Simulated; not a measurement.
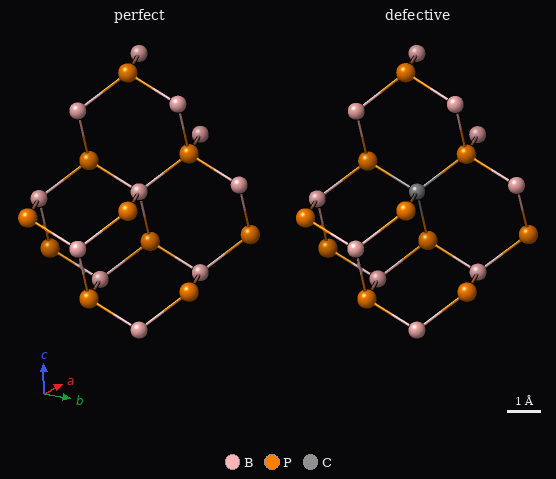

Left: perfect BP. Right: the same region with one point defect, after relaxing the atoms in a supercell of 64 sites. Style: ball-and-stick. Shown: the atoms within 4.6 Å of one point, in a slice 4.2 Å thick across the line of sight, from a free direction.

All numbers below come from DFT, PBEsol, PAW, plane waves. Settings: plane-wave cutoff 420 eV; k-point mesh 1 × 1 × 1; mesh shifted by (0.25, 0.25, 0.25); no spin polarisation. Fermi-Dirac smearing of 0.01 eV. A uniform background neutralises the charged cell. The axes drawn are those of the host's conventional cell.

### What kind of defect was made?

A boron atom is replaced by carbon.

The charge state of the cell is +1.

### How does the lattice respond?

In the host the B atom has 4 P at 1.96 Å; the C atom ends with 4 P at 1.92 to 1.93 Å. Of the host's atoms, a phosphorus atom moves furthest from its site, by 0.04 Å.

Limits of the set-up: the cell is charged, on a uniform background, and energies carry no finite-size correction.

Time and hardware: the PBEsol relaxation behind this (64 atoms in its input) took 2.8 s on one NVIDIA GB200 GPU, with 8 threads of Arm Neoverse V2. The machine was shared with other jobs. The program was a development build.
